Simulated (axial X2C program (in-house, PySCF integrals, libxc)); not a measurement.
# Run report: SrV, relativistic diatomic calculation

- system: SrV, single determinant with Ω = 9/2.
- method: PBE0, two-component X2C with atomic mean-field Coulomb and Gaunt terms, Sr dyall-cv3z, V dyall-cv3z (cores contracted) (axial X2C program (in-house, PySCF integrals, libxc))

### Log
```
two-component X2C + atomic mean field  PBE0
basis functions 249  fitting functions 1323  grid points 5807
iter        total energy     max residual
   1      -4125.644532716     2.06e+00
   2      -4126.430181572     8.11e-01
   3      -4126.573818586     1.53e-01
   4      -4126.578912562     1.13e-01
   5      -4126.598606812     2.79e-02
   6      -4126.600005053     2.37e-02
   7      -4126.601683150     8.05e-03
   8      -4126.601727168     3.84e-03
   9      -4126.601742418     6.66e-04
  10      -4126.601743861     5.03e-04
  11      -4126.601744312     1.35e-04
  12      -4126.601744418     7.74e-05
  13      -4126.601744463     3.08e-05
  14      -4126.601744471     2.08e-05
  15      -4126.601744472     7.53e-06
converged
one-electron -5982.91487591  Coulomb 1866.74795045  exact exchange -37.13980819  xc functional -113.95894942  nuclear repulsion 142.22044353  atomic mean-field constant -1.55650492
```

### The points of the curve

| R (Å) | E (hartree) | dipole (D; origin at the first atom, positive when the second is positive) | highest filled (eV) | lowest empty (eV) |
| --- | --- | --- | --- | --- |
| 3.154 | −4126.601508 | −0.59 | −3.57 | −1.69 |
| 3.252 | −4126.601744 | −0.63 | −3.60 | −1.71 |
| 3.366 | −4126.601399 | −0.68 | −3.63 | −1.73 |
| 3.480 | −4126.600568 | −0.72 | −3.65 | −1.74 |
| 3.626 | −4126.599026 | −0.75 | −3.68 | −1.76 |

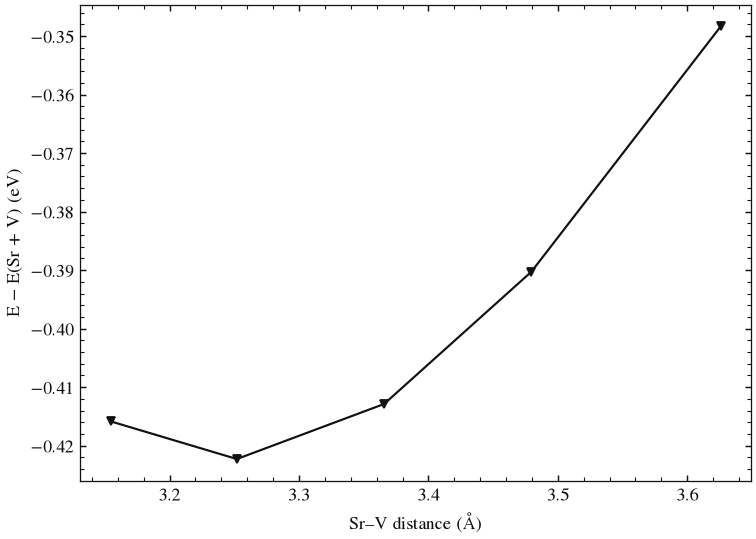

*Energy at 5 bond lengths, for one set of occupations held fixed; the line joins the points.*

The lowest point is at 3.25 Å; the points are too few or too rough near it for spectroscopic constants. The lowest point lies 0.42 eV below Sr + V.

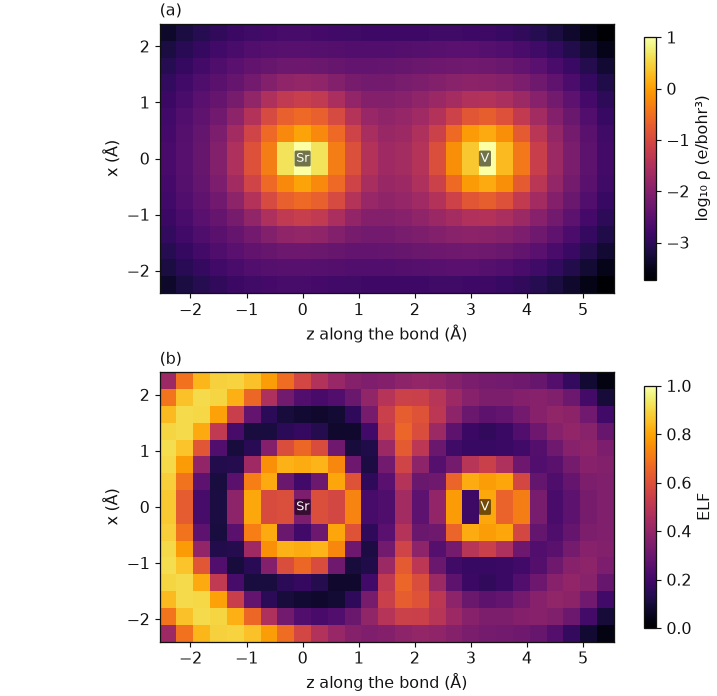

*(a) electron density on a logarithmic scale; (b) electron localisation function, in a plane that holds the axis, at 3.25 Å, on points 0.3 Å apart (one half computed, the other mirrored); the structure near the nuclei is finer than these points.*

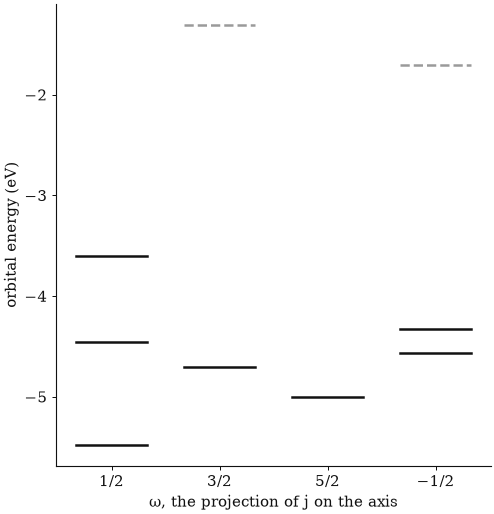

*Orbital energies near the frontier at 3.25 Å, filled (solid) and empty (dashed).*

The highest filled spinor (1/2; 42 % Sr s, 24 % Sr p) lies at −3.60 eV, the lowest empty one (−1/2; 38 % Sr p, 26 % V s) at −1.71 eV.

### Input file
```
{"zs": [38, 23], "q": 0, "bas": ["dyall-cv3z", "dyall-cv3z"], "levels": ["PBE0", "HF", "BLYP"], "cc": true, "r0": 3.19, "thr": -2.0, "nmax": 90, "npts": 10, "nst": 2, "ntry": 6}
```

The line is the task of a batch: nuclear charges, charge, bases, the levels to run, a first guess of the distance and further settings. This report covers PBE0 with spin-orbit coupling. The log is that of the reference distance 3.252 Å.

The run was one of a batch that the task file lists, launched with:
```bash
python <driver script> task.json out
```

### Summary

| quantity | value |
| --- | --- |
| outcome | converged |
| hardware | 1 thread of Arm Neoverse V2, 24 GiB of memory available, shared host |
| wall time | 12 s |
| peak memory | 1.1 GiB |

### Remarks

To bear in mind: 5 of the 10 points asked for were kept.
